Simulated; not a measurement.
**Single-point calculation, with input and output: CF₃**

System: CF₃, multiplicity 2.
Method: CAM-B3LYP/def2-SVP, UKS.

The geometry was optimised with r2SCAN/def2-SVP.

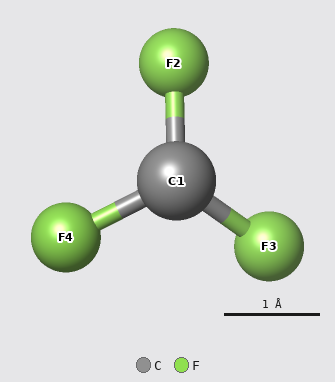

Figure 1. The input geometry (ball-and-stick view, seen at an oblique angle; atoms are numbered from 1 in the order of the input). Bond lengths as drawn: C–F 1.32 Å.

Key numbers:

| quantity | value |
| --- | --- |
| outcome | converged |
| total energy | −337.219470 hartree |
| basis functions | 56 |
| ⟨S²⟩ | 0.752 |
| SCF solution under orbital rotations | stable |
| hardware | 8 threads of Arm Neoverse V2, 24 GiB of memory available, shared host |
| peak memory | 0.13 GiB |

The input:
```yaml
crystal:
  periodic: [false, false, false]
  atoms:
    - {symbol: C, position_ang: [-0.001803, 0.824795, -0.737450]}
    - {symbol: F, position_ang: [-0.074061, 1.796883, 0.151147]}
    - {symbol: F, position_ang: [1.025050, 0.994214, -1.547858]}
    - {symbol: F, position_ang: [-1.129156, 0.710529, -1.412689]}
basis:
  gaussian: {orbitals: def2-SVP}
magnetization: {spin_polarized: true, initial_magnetization: 1}
hamiltonian: {xc: {name: CAM-B3LYP}}
```

Launch command:
```bash
dft run molecule.yaml --threads 8 --pin off --max-ram 17400MiB --events-out events.jsonl --progress --plain --runs-dir runs
```

What the program printed:
```
Functional definition: CAM-B3LYP
  name "CAM-B3LYP"
  parameter alpha = 0.19
  parameter beta = 0.46
  parameter omega = 0.33/bohr
  parameter ac = 0.81
  exchange = (1 - alpha - beta)*b88_x + beta*b88_x_sr(omega) + alpha*exact_x + beta*exact_x_lr(omega)
  correlation = (1 - ac)*vwn5_c + ac*lyp_c
540 factors; integrals over basis functions are off by at most 8.8e-4 eV
111 factors; integrals over basis functions are off by at most 3.0e-6 eV
mean field evaluation 1: about -9174.0221 eV, gradient 2.6e1 eV
mean field evaluation 2: about -9173.3941 eV, gradient 3.1e1 eV
mean field evaluation 4: about -9176.0886 eV, gradient 3.5e-1 eV
mean field evaluation 8: about -9176.2092 eV, gradient 1.3e-2 eV
mean field -9176.20918354 eV, -337.2194676372 hartree, gradient 4.2e-5 eV, S^2 0.751577; 0 other end points of the search recorded, 0 dependent functions left out
reference -9176.20923522 eV, -337.2194695363 hartree; 17, 16 occupied and 39, 40 virtual orbitals, 540 factors
Total energy: -9176.20923522 eV, -337.2194695363 hartree
```

Cost: the run behind this (4 atoms in its input) took 0.38 s of wall time on 8 threads of Arm Neoverse V2. The machine was shared, and the program was a development build.
